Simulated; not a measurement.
# CAlFO2: geometry optimisation

Aim: relax CAlFO2 at this level.

The runs use an electronic-structure code; RKS PBE-D4/def2-TZVP.

### Step 1. Starting geometry

SMILES `O=[C]1[O][Al]1[F]`, 5 atoms, charge 0, spin multiplicity 1.

Atoms are counted from 1 here; the program's logs count them from 0.

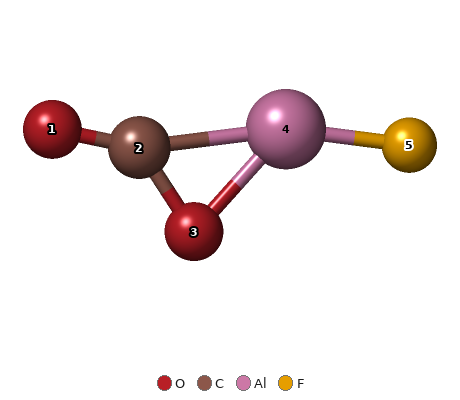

Start geometry, drawn with oxygen red, carbon brown, aluminium pink, fluorine amber; atoms are numbered from 1 in the order of the file.

Coordinates:

```xyz
5

O     1.3076   -1.1540    1.3933
C     0.5959   -0.5872    0.6273
O    -0.3031   -0.9686   -0.2867
Al   -0.3001    0.8656   -0.3725
F    -1.2503    1.7706   -1.4029
```

### Step 2. Relaxation

input.yaml

```yaml
crystal:
  periodic: [false, false, false]
  atoms:
    - { symbol: O, position_ang: [1.307577, -1.154032, 1.393315] }
    - { symbol: C, position_ang: [0.59587, -0.587232, 0.627348] }
    - { symbol: O, position_ang: [-0.3031, -0.968565, -0.286668] }
    - { symbol: Al, position_ang: [-0.300136, 0.865642, -0.372497] }
    - { symbol: F, position_ang: [-1.25031, 1.770586, -1.402898] }
basis:
  gaussian: { orbitals: def2-TZVP }
hamiltonian:
  xc: pbe
  dispersion: d4
output:
  forces: true
relax:
  f_tol: 0.003
  max_steps: 120
```

Launch:

```console
$ dft run input.yaml --threads 1 --pin off --max-ram 2560MiB --backend cpu --events-out ev --progress --plain --runs-dir out
```

The log of the run (excerpt; [...] marks lines left out):

```text
Warning: RAYON_NUM_THREADS=1 ignored (pool sized by the plan → 1); use --threads N
[...]
Functional definition: PBE
[...]
897 factors; their error is unknown
[...]
mean field -14438.83569593 eV, -530.6174248310 hartree, gradient 4.1e-5 eV, S^2 0.000000; 0 other end points of the search recorded, 0 dependent functions left out
[...]
reference -14438.83573122 eV, -530.6174261280 hartree; 22, 22 occupied and 139, 139 virtual orbitals, 897 factors
relax step   1: F+E_penalty+E_count = -14438.92797966 eV  Δ(F+E_penalty+E_count) = +0.000e0 eV  max|allowed force component| = 1.884e-1 eV/Å  Δτ_max = 0.0000 Å  (32 SCF iters, accepted)
[...]
relax step   3: F+E_penalty+E_count = -14438.93599421 eV  Δ(F+E_penalty+E_count) = -4.661e-3 eV  max|allowed force component| = 1.918e-1 eV/Å  Δτ_max = 0.0149 Å  (35 SCF iters, accepted)
[...]
relax step   5: F+E_penalty+E_count = -14438.94239703 eV  Δ(F+E_penalty+E_count) = -2.734e-3 eV  max|allowed force component| = 7.841e-2 eV/Å  Δτ_max = 0.0219 Å  (35 SCF iters, accepted)
[...]
relax step   7: F+E_penalty+E_count = -14438.94340065 eV  Δ(F+E_penalty+E_count) = -1.428e-4 eV  max|allowed force component| = 9.066e-3 eV/Å  Δτ_max = 0.0063 Å  (35 SCF iters, accepted)
[...]
relax step   9: F+E_penalty+E_count = -14438.94340410 eV  Δ(F+E_penalty+E_count) = +4.903e-7 eV  max|allowed force component| = 1.030e-2 eV/Å  Δτ_max = 0.0004 Å  (37 SCF iters, rejected (line search))
[...]
relax step  10: F+E_penalty+E_count = -14438.94340583 eV  Δ(F+E_penalty+E_count) = -1.242e-6 eV  max|allowed force component| = 5.093e-4 eV/Å  Δτ_max = 0.0002 Å  (37 SCF iters, accepted)
897 factors; their error is unknown
[...]
mean field -14438.85110385 eV, -530.6179910615 hartree, gradient 1.4e-5 eV, S^2 0.000000; 1 other end points of the search recorded, 0 dependent functions left out
[...]
reference -14438.85113945 eV, -530.6179923700 hartree; 22, 22 occupied and 139, 139 virtual orbitals, 897 factors
Total energy: -14438.94344143 eV, -530.6213844053 hartree
Atom 0 at     1.305866    -1.135915     1.390750 Å, force    -0.000216     0.000418    -0.000256 eV/Å
Atom 1 at     0.603851    -0.550796     0.633936 Å, force    -0.000090    -0.000509    -0.000053 eV/Å
Atom 2 at    -0.307287    -0.989347    -0.290059 Å, force     0.000196     0.000393     0.000182 eV/Å
Atom 3 at    -0.334403     0.795375    -0.404982 Å, force     0.000119    -0.000346     0.000142 eV/Å
Atom 4 at    -1.218126     1.807082    -1.371045 Å, force    -0.000009     0.000044    -0.000015 eV/Å
Dipole moment:    -0.130828     0.408341    -0.155599 e Å
```

Wall time 56 s (1 thread of Intel Xeon Platinum 8375C at 2.90GHz (Ice Lake), shared host); peak memory 0.26 GiB.

Relaxation path:

| step | energy from step 1 (eV) | largest force component (eV/Å) |
| --- | --- | --- |
| 1 | 0.0000 | 0.1884 |
| 2 | -0.0034 | 0.1608 |
| 3 | -0.0080 | 0.1918 |
| 4 | -0.0117 | 0.2243 |
| 5 | -0.0144 | 0.0784 |
| 6 | -0.0153 | 0.0305 |
| 7 | -0.0154 | 0.0091 |
| 8 | -0.0154 | 0.0082 |
| 9 | -0.0154 | 0.0103 |
| 10 | -0.0154 | 0.0005 |

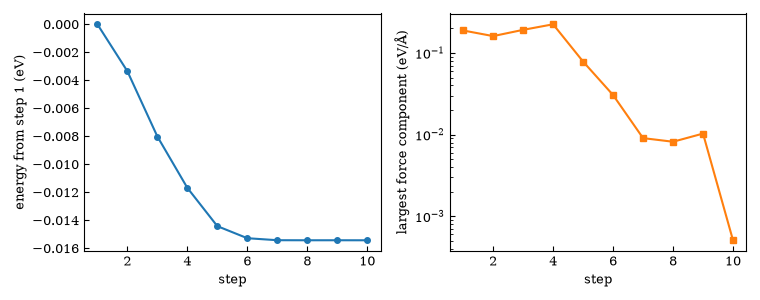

Energy and largest force along the relaxation.

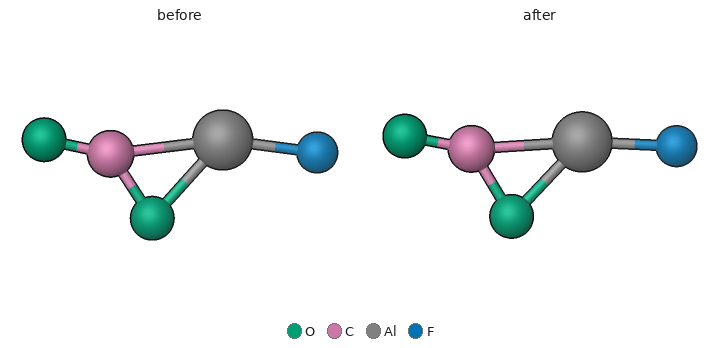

The geometry before (left) and after (right).

Close pairs (by a distance rule), those that changed most:

| bond | before (Å) | after (Å) | change (Å) |
| --- | --- | --- | --- |
| O3–Al4 | 1.836 | 1.789 | -0.048 |
| C2–Al4 | 1.978 | 1.942 | -0.036 |
| C2–O3 | 1.338 | 1.370 | +0.032 |
| Al4–F5 | 1.668 | 1.655 | -0.014 |
| O1–C2 | 1.189 | 1.187 | -0.003 |

### Step 3. Results

| quantity | value |
| --- | --- |
| energy gained | 0.0154 eV |
| root mean square move | 0.051 Å |
| dipole moment | 2.19 D |

In words: Bond lengths: O1–C2 1.187 Å, C2–O3 1.370 Å, C2–Al4 1.942 Å, O3–Al4 1.789 Å, Al4–F5 1.655 Å. Angles: O1–C2–O3 131.8°, O1–C2–Al4 165.7°, O3–C2–Al4 62.6°, C2–O3–Al4 74.6°, C2–Al4–O3 42.8°, C2–Al4–F5 173.8°, O3–Al4–F5 131.0°. No frequencies were computed here.
